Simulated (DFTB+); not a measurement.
## Geometry relaxation of C3H4FNSi

System: C3H4FNSi, SMILES C=C[SiH](F)C#N.
Method: GFN2-xTB, R-SCC, dispersion built in (DFTB+ 25.1).

The geometry comes from this level: GFN2-xTB.

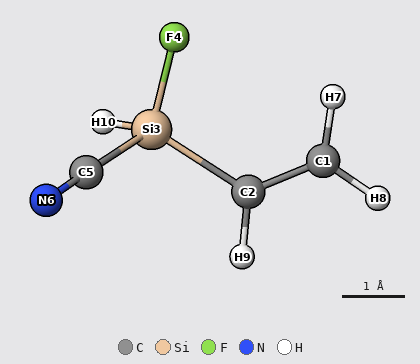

Fig. 1: The input geometry (ball-and-stick view, seen at a tilt; atoms are numbered from 1 in the order of the input). Bond lengths as drawn: C–C 1.33 Å, C–H 1.08 Å, C–N 1.14 Å, C–Si 1.87 Å, F–Si 1.61 Å and H–Si 1.45 Å.

Key numbers:

- outcome: converged
- Mermin free energy: −17.809029 hartree
- basis functions: 33
- largest force: 0.025 eV/Å
- HOMO: −11.33 eV
- LUMO: −7.26 eV
- dipole moment: 3.72 D
- hardware: 1 thread of AMD EPYC (Zen 3), 192 GiB of memory available, shared host
- peak memory: 0.071 GiB

Notes:

Settings chosen away from the usual ones: gtol. These settings are looser than, or depart from, a standard set-up, so the numbers are not reference values for this system.

Input (dftb_in.hsd):
```
Geometry = xyzFormat {
  <<< "geo.xyz"
}

Driver = GeometryOptimisation {
  Optimiser = Rational {}
  MaxSteps = 200
  Convergence = {
    GradElem = 0.01
  }
  AppendGeometries = Yes
}

Hamiltonian = xTB {
  Method = "GFN2-xTB"
  Charge = 0
  SCCTolerance = 1e-08
}

Analysis = {
  PrintForces = Yes
}

Options = {
  WriteResultsTag = Yes
}

ParserOptions = {
  ParserVersion = 14
}
```

File geo.xyz:
```
10

C     -0.879890    -1.528350    -0.645260
C     -0.190780    -0.410430    -0.827340
Si     0.829470     0.421160     0.507980
F      0.611680    -0.358750     1.899970
C      0.161820     2.145750     0.780740
N     -0.239020     3.209640     0.914720
H     -0.898600    -2.033340     0.307000
H     -1.456320    -1.985880    -1.434420
H     -0.205660     0.056090    -1.805410
H      2.267300     0.484120     0.302010
```

Command:
```bash
dftb+ > run.log
```

Log:
```
|  DFTB+ development version (commit: a23bfb2)

Reading input file 'dftb_in.hsd'
Parser version: 14

--------------------------------------------------------------------------------

Processed input in HSD format written to 'dftb_pin.hsd'

Starting initialization...
--------------------------------------------------------------------------------
OpenMP threads:              1
Chosen random seed:          1182950456
Current stacksize:           unlimited
Mode:                        Geometry optimisation relaxation
Self consistent charges:     Yes
SCC-tolerance:                 0.100000E-07
Max. scc iterations:                    100
Shell resolved Hubbard:      Yes
Spin polarisation:           No
Nr. of up electrons:            16.000000
Nr. of down electrons:          16.000000
Periodic boundaries:         No
Electronic solver:           Relatively robust
Mixer:                       Broyden mixer
Mixing parameter:                  0.200000
Nr. of chrg. vec. in memory:            100
Max. SCC-cycles:                        100
Max. nr. of geometry steps:             200
tblite library version:      0.3.0
-> parametrization:          GFN2-xTB
-> repulsion:                Yes
-> dispersion:               Yes
-> halogen bonding:          No
-> electrostatics:           Yes
   -> isotropic:             Yes
   -> anisotropic:           Yes
   -> third-order:           Yes
Electronic temperature:              0.950045E-03 H      0.258520E-01 eV
Initial charges:             Set automatically (system chrg:   0.000E+00)
Included shells:             C:  s, p
                            Si:  s, p, d
                             F:  s, p
                             N:  s, p
                             H:  s
Extra options:
                             Mulliken analysis
                             Force calculation
Force type                   original

--------------------------------------------------------------------------------

***  Geometry step: 0

 iSCC Total electronic   Diff electronic      SCC error
    1   -0.17790903E+02    0.00000000E+00    0.13205084E+01
    2   -0.18043118E+02   -0.17790903E+02    0.83837617E+00
    3   -0.18075661E+02   -0.25221544E+00    0.34952396E+00
    4   -0.18067282E+02   -0.32542806E-01    0.16908967E+00
    5   -0.18061367E+02    0.83785207E-02    0.77538193E-01
    6   -0.18059283E+02    0.59154134E-02    0.38947018E-01
    7   -0.18059721E+02    0.20833976E-02    0.18004308E-01
    8   -0.18060116E+02   -0.43714483E-03    0.11494460E-01
    9   -0.18060238E+02   -0.39540365E-03    0.55074587E-02
   10   -0.18060290E+02   -0.12201062E-03    0.28526309E-02
   11   -0.18060319E+02   -0.52089879E-04    0.97924917E-03
   12   -0.18060315E+02   -0.29271322E-04    0.10960058E-02
   13   -0.18060312E+02    0.41306559E-05    0.55082360E-03
   14   -0.18060308E+02    0.28474005E-05    0.13278005E-03
   15   -0.18060309E+02    0.40125708E-05    0.79224556E-04
   16   -0.18060309E+02   -0.26203471E-06    0.26329893E-04
   17   -0.18060309E+02   -0.35497587E-06    0.10423542E-04
   18   -0.18060309E+02   -0.23309216E-07    0.23130886E-05
   19   -0.18060309E+02    0.47453703E-08    0.76114912E-07
   20   -0.18060309E+02    0.32904133E-08    0.12783514E-06
   21   -0.18060309E+02    0.33797676E-09    0.34833618E-07
   22   -0.18060309E+02   -0.57628569E-10    0.17408273E-08

Total Energy:                      -17.8090293785 H         -484.6083 eV
Extrapolated to 0K:                -17.8090293785 H         -484.6083 eV
Total Mermin free energy:          -17.8090293785 H         -484.6083 eV
Force related energy:              -17.8090293785 H         -484.6083 eV

total energy  -1.7809029E+01 H       energy change -1.7809029E+01 H
gradient norm  9.2274475E-04 H/a0    max. gradient  4.4447192E-04 H/a0
step length    0.0000000E+00 a0      max. step      0.0000000E+00 a0

Geometry converged

--------------------------------------------------------------------------------
--------------------------------------------------------------------------------
SCC                                    +       0.02 ( 81.1%)       0.04 ( 89.4%)
--------------------------------------------------------------------------------
Missing                                +       0.01 ( 18.9%)       0.00 ( 10.6%)
Total                                  =       0.03 (100.0%)       0.05 (100.0%)
--------------------------------------------------------------------------------
```

File detailed.out:
```
Fermi distribution function

Geometry optimization step: 0

********************************************************************************
 iSCC Total electronic   Diff electronic      SCC error
   22   -0.18060309E+02   -0.57628569E-10    0.17408273E-08
********************************************************************************

 Total charge:    -0.00000000

 Atomic gross charges (e)
 Atom           Charge
    1      -0.06637702
    2      -0.12386306
    3       0.55365710
    4      -0.26285168
    5       0.01052852
    6      -0.18952459
    7       0.04969416
    8       0.04573741
    9       0.03601504
   10      -0.05301587

Nr. of electrons (up):     32.00000000
Atom populations (up)
 Atom       Population
    1       4.06637702
    2       4.12386306
    3       3.44634290
    4       7.26285168
    5       3.98947148
    6       5.18952459
    7       0.95030584
    8       0.95426259
    9       0.96398496
   10       1.05301587

l-shell populations (up)
 Atom Sh.   l       Population
    1   1   0       1.09531197
    1   2   1       2.97106506
    2   1   0       1.11034711
    2   2   1       3.01351595
    3   1   0       1.32815754
    3   2   1       1.71872996
    3   3   2       0.39945539
    4   1   0       1.75914038
    4   2   1       5.50371131
    5   1   0       1.25499546
    5   2   1       2.73447602
    6   1   0       1.63543743
    6   2   1       3.55408716
    7   1   0       0.95030584
    8   1   0       0.95426259
    9   1   0       0.96398496
   10   1   0       1.05301587

Orbital populations (up)
 Atom Sh.   l   m       Population  Label
    1   1   0   0       1.09531197  s
    1   2   1  -1       0.97634637  p_y
    1   2   1   0       1.02246296  p_z
    1   2   1   1       0.97225573  p_x
    2   1   0   0       1.11034711  s
    2   2   1  -1       0.98776521  p_y
    2   2   1   0       1.02568613  p_z
    2   2   1   1       1.00006461  p_x
    3   1   0   0       1.32815754  s
    3   2   1  -1       0.55865352  p_y
    3   2   1   0       0.48314006  p_z
    3   2   1   1       0.67693638  p_x
    3   3   2  -2       0.09838250  d_xy
    3   3   2  -1       0.07490445  d_yz
    3   3   2   0       0.07506807  d_z2
    3   3   2   1       0.11692704  d_xz
    3   3   2   2       0.03417334  d_x2-y2
    4   1   0   0       1.75914038  s
    4   2   1  -1       1.85326517  p_y
    4   2   1   0       1.75384479  p_z
    4   2   1   1       1.89660135  p_x
    5   1   0   0       1.25499546  s
    5   2   1  -1       0.96026360  p_y
    5   2   1   0       0.88088788  p_z
    5   2   1   1       0.89332454  p_x
    6   1   0   0       1.63543743  s
    6   2   1  -1       1.29298157  p_y
    6   2   1   0       1.11724959  p_z
    6   2   1   1       1.14385599  p_x
    7   1   0   0       0.95030584  s
    8   1   0   0       0.95426259  s
    9   1   0   0       0.96398496  s
   10   1   0   0       1.05301587  s

Fermi level:                        -0.3415623051 H           -9.2944 eV
Band energy:                       -17.4740131811 H         -475.4921 eV
TS:                                  0.0000000000 H            0.0000 eV
Band free energy (E-TS):           -17.4740131811 H         -475.4921 eV
Extrapolated E(0K):                -17.4740131811 H         -475.4921 eV
Input / Output electrons (q):     32.0000000000     32.0000000000

Energy H0:                         -18.1165695022 H         -492.9769 eV
Energy SCC:                          0.0562604784 H            1.5309 eV
Total Electronic energy:           -18.0603090238 H         -491.4460 eV
Repulsive energy:                    0.2573462604 H            7.0027 eV
Total energy:                      -17.8090293785 H         -484.6083 eV
Extrapolated to 0:                 -17.8090293785 H         -484.6083 eV
Total Mermin free energy:          -17.8090293785 H         -484.6083 eV
Force related energy:              -17.8090293785 H         -484.6083 eV

Non-constrained calculation

SCC converged

Full geometry written in geo_end.{xyz|gen}

Total Forces
    1     -0.000188900737     -0.000195015624     -0.000067336689
    2      0.000294208795      0.000251130350     -0.000280223373
    3      0.000054742063     -0.000017697065      0.000172728061
    4     -0.000016740273      0.000019050632     -0.000193316107
    5     -0.000135182537      0.000444471922      0.000030551431
    6      0.000130925864     -0.000377723911     -0.000035269950
    7     -0.000044876423     -0.000024449095      0.000062093434
    8     -0.000012020813     -0.000056108907      0.000038685284
    9     -0.000045891449     -0.000054429974      0.000279750947
   10     -0.000036264490      0.000010771672     -0.000007663038

Maximal derivative component:        0.444472E-03 au

Dipole moment:    0.42052311   -1.07138209   -0.90544069 au
Dipole moment:    1.06886322   -2.72318187   -2.30140086 Debye

Geometry converged
```

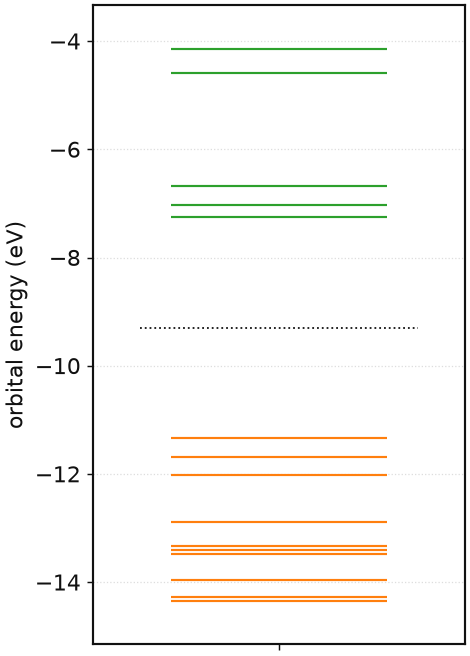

Fig. 2: Orbital energies near the frontier; the dotted line parts filled from empty levels, and levels within 0.02 eV of each other stand side by side. Highest filled −11.33 eV, lowest empty −7.26 eV, 4.07 eV apart.

Time and hardware: the DFTB+ run behind this (10 atoms in its input) took 0.1 s on one thread of AMD EPYC 7R43 (Zen 3). The machine was shared with other jobs, which can slow a run.
